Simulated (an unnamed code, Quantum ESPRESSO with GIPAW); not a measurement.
# ²⁹Si NMR of CaB₈Si₆O₂₅ glass, atom by atom

The model of borosilicate glass has 40 atoms (CaB₈Si₆O₂₅). It was melted and quenched by classical molecular dynamics and then relaxed with PBEsol. Each point is one Si atom, with its shielding from a GIPAW calculation (PBEsol, Quantum ESPRESSO) and the mean angle at its bridging oxygens. All of them sit in tetrahedra with four bridging oxygens.

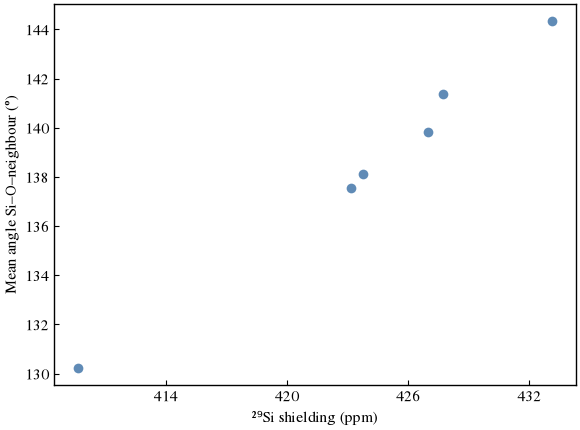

The shielding rises as the angle opens, by 1.65 ppm a degree (correlation 0.99). The cell is small and was quenched fast, so the spread of its values is only roughly that of a real glass.

Wall times in the study that this comes from, which may hold more runs than are used here (PBEsol, CaSi6B8O25, 40 atoms), on shared hosts:

| program | run | k-mesh | cutoff | hardware | wall time |
| --- | --- | --- | --- | --- | --- |
| unnamed code | cell relaxation | 2×2×2 | 420 eV | 4 threads of Arm Neoverse V1 | 14 min |
| unnamed code | SCF and fields at the nuclei | 2×2×2 | 420 eV | 4 threads of Arm Neoverse V1 | 28 s |

Each time is that of one step. Some steps read the files of earlier runs, which need not all be listed here.

[This study's Quantum ESPRESSO runs used a patched development version (8.0dev).]
